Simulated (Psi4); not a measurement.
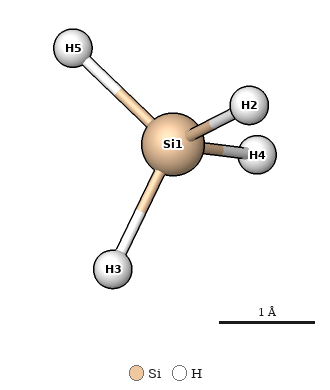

Fig. 1: The structure (ball-and-stick view, seen at a tilt; atoms are numbered from 1 in the order of the input).

# Run report: SiH$_{4}$, single-point calculation

- system: SiH$_{4}$, multiplicity 3, SMILES [SiH4]
- method: wB97X-V/cc-pVTZ, UKS (Psi4 1.11)

The run did not end well. The geometry is that of the parent species in another charge or spin state. The geometry comes from this level: PBE0-D4/def2-TZVP.

## Input file (h4si.py)
```python
import psi4

psi4.set_memory(1600000000)
psi4.set_num_threads(1)
psi4.set_output_file('psi4.out', False)

with open('h4si.xyz') as f:
    atoms = ''.join(f.readlines()[2:])
molecule = psi4.geometry('0 3\n' + atoms + 'symmetry c1')

psi4.set_options({
    'basis': 'cc-pVTZ',
    'reference': 'uks',
    'puream': True,
    'e_convergence': 1e-09,
    'd_convergence': 1e-08,
    'scf_type': 'pk',
    'dft_radial_points': 99,
    'dft_spherical_points': 590,
    'maxiter': 100,
})

e_tot, wfn = psi4.energy("wb97x-v", molecule=molecule, return_wfn=True)
print(f'total energy {e_tot:.8f} hartree = {e_tot * 27.211386:.5f} eV')
```

## File h4si.xyz
```
5
H4Si
Si     0.000000     0.000000    -0.000100
H      0.967600    -0.688400     0.890900
H     -1.331000     0.044900     0.656000
H     -0.105100    -0.740300    -1.282600
H      0.468500     1.383800    -0.264200
```

Hardware: 1 thread of Intel Xeon @ 3.00GHz (Skylake/Cascade Lake), 12 GiB of memory available, shared host.

Launched with:
```bash
python h4si.py
```

## The program's output
```
Psi4 1.11 release

   => Loading Basis Set <=

    Name: CC-PVTZ
    Role: ORBITAL
    Keyword: BASIS

         ---------------------------------------------------------
                                   SCF
                              UKS Reference
                        1 Threads,   1525 MiB Core
         ---------------------------------------------------------

  ==> Geometry <==

    Molecular point group: c1
    Full point group: C1

    Geometry (in Angstrom), charge = 0, multiplicity = 3:

       Center              X                  Y                   Z               Mass
    ------------   -----------------  -----------------  -----------------  -----------------
         SI           0.000000000000     0.000000000000    -0.000015743219    27.976926534650
         H            0.967600000000    -0.688400000000     0.890984256781     1.007825032230
         H           -1.331000000000     0.044900000000     0.656084256781     1.007825032230
         H           -0.105100000000    -0.740300000000    -1.282515743219     1.007825032230
         H            0.468500000000     1.383800000000    -0.264115743219     1.007825032230

  Running in c1 symmetry.

  Rotational constants: A =      2.84607  B =      2.84604  C =      2.84571 [cm^-1]
  Rotational constants: A =  85323.15486  B =  85321.99254  C =  85312.20167 [MHz]
  Nuclear repulsion =   21.270588269772578

  Charge       = 0
  Multiplicity = 3
  Electrons    = 18
  Nalpha       = 10
  Nbeta        = 8

  ==> Algorithm <==

  SCF Algorithm Type is PK.
  DIIS enabled.
  MOM disabled.
  Fractional occupation disabled.
  Guess Type is SAD.
  Energy threshold   = 1.00e-09
  Density threshold  = 1.00e-08
  Integral threshold = 1.00e-12

  ==> Primary Basis <==

  Basis Set: CC-PVTZ
    Blend: CC-PVTZ
    Number of shells: 36
    Number of basis functions: 90
    Number of Cartesian functions: 99
    Spherical Harmonics?: true
    Max angular momentum: 3

  ==> DFT Potential <==

   => LibXC <=

    Version 7.1.2

   => Composite Functional: WB97X-V <=

    wB97X-V Hyb-GGA Exchange-Correlation Functional

    Deriv               =              1
    GGA                 =           TRUE
    Meta                =          FALSE

    Exchange Hybrid     =           TRUE
    MP2 Hybrid          =          FALSE

   => Exchange-Correlation Functionals <=

    1.0000   wB97X-V range-separated functional

   => Exact (HF) Exchange <=

    0.8330            HF,LR [omega = 0.3000]
    0.1670               HF

   => LibXC Density Thresholds  <==

    XC_HYB_GGA_XC_WB97X_V:  1.00E-14

   => VV10 Non-Local Parameters <=

    VV10 B              =     6.0000E+00
    VV10 C              =     1.0000E-02

   => Molecular Quadrature <=

    Radial Scheme          =       TREUTLER
    Pruning Scheme         =           NONE
    Nuclear Scheme         =       TREUTLER

    Blocking Scheme        =         OCTREE
    BS radius alpha        =              1
    Pruning alpha          =              1
    Radial Points          =             99
    Spherical Points       =            590
    Total Points           =         280346
    Total Blocks           =           2070
    Max Points             =            256
    Max Functions          =             90
    Weights Tolerance      =       1.00E-15

  ==> Integral Setup <==

  Using in-core PK algorithm.
   Calculation information:
      Number of atoms:                   5
      Number of AO shells:              36
      Number of primitives:             92
      Number of atomic orbitals:        99
      Number of basis functions:        90

      Integral cutoff                 1.00e-12
      Number of threads:                 1

  Performing in-core PK
  Using 25159680 doubles for integral storage.
  We computed 222111 shell quartets total.
  Whereas there are 222111 unique shell quartets.

  Computing range-separated integrals for PK
  We computed 222111 wK shell quartets total.
  Whereas there are 222111 wK unique shell quartets.

  ==> DiskJK: Disk-Based J/K Matrices <==

    J tasked:                  Yes
    K tasked:                  Yes
    wK tasked:                 Yes
    Omega:               3.000E-01
    Memory [MiB]:              500
    Schwarz Cutoff:          1E-12

  Cached 50.0% of DFT collocation blocks in 0.341 [GiB].

  Minimum eigenvalue in the overlap matrix is 2.2583860860E-03.
  Reciprocal condition number of the overlap matrix is 4.2617630246E-04.
    Using symmetric orthogonalization.

  ==> Pre-Iterations <==

  SCF Guess: Superposition of Atomic Densities via on-the-fly atomic UHF (no occupation information).

   -------------------------
    Irrep   Nso     Nmo
   -------------------------
     A         90      90
   -------------------------
    Total      90      90
   -------------------------

  ==> Iterations <==

                        Total Energy        Delta E     RMS |[F,P]|

   @UKS iter SAD:  -291.36820576761147   -2.91368e+02   0.00000e+00
   @UKS iter   1:  -291.47738655183582   -1.09181e-01   2.31493e-03 DIIS/ADIIS
   @UKS iter   2:  -291.50066238940337   -2.32758e-02   8.47074e-04 DIIS/ADIIS
   @UKS iter   3:  -291.50300722530142   -2.34484e-03   1.88073e-04 DIIS/ADIIS
   @UKS iter   4:  -291.50356802228214   -5.60797e-04   5.87874e-05 DIIS
   @UKS iter   5:  -291.50367837119643   -1.10349e-04   3.65961e-05 DIIS
   @UKS iter   6:  -291.50376117934354   -8.28081e-05   3.47308e-05 DIIS
   @UKS iter   7:  -291.50382127835428   -6.00990e-05   3.64060e-05 DIIS
   @UKS iter   8:  -291.50365378861210    1.67490e-04   3.26619e-05 DIIS
   @UKS iter   9:  -291.50332471302579    3.29076e-04   2.53215e-05 DIIS
[... 21 lines of further cycles ...]
   @UKS iter  31:  -291.50344188606437   -5.42377e-08   1.19911e-06 DIIS
   @UKS iter  32:  -291.50344181243793    7.36264e-08   1.19319e-06 DIIS
   @UKS iter  33:  -291.50344178428134    2.81566e-08   1.19766e-06 DIIS
   @UKS iter  34:  -291.50344199952139   -2.15240e-07   1.19588e-06 DIIS
   @UKS iter  35:  -291.50344211065982   -1.11138e-07   1.19593e-06 DIIS
   @UKS iter  36:  -291.50344209658283    1.40770e-08   1.19368e-06 DIIS
   @UKS iter  37:  -291.50344214600494   -4.94221e-08   1.19264e-06 DIIS
   @UKS iter  38:  -291.50344220712572   -6.11208e-08   1.19234e-06 DIIS
   @UKS iter  39:  -291.50344228564092   -7.85152e-08   1.19205e-06 DIIS
   @UKS iter  40:  -291.50344235378992   -6.81490e-08   1.19210e-06 DIIS
```

## What the run reported

| quantity | value |
| --- | --- |
| outcome | stopped at the time limit |
| wall time | 4.5 min |
| peak memory | 0.95 GiB |

The run was cut off by its time limit, so the output is incomplete.
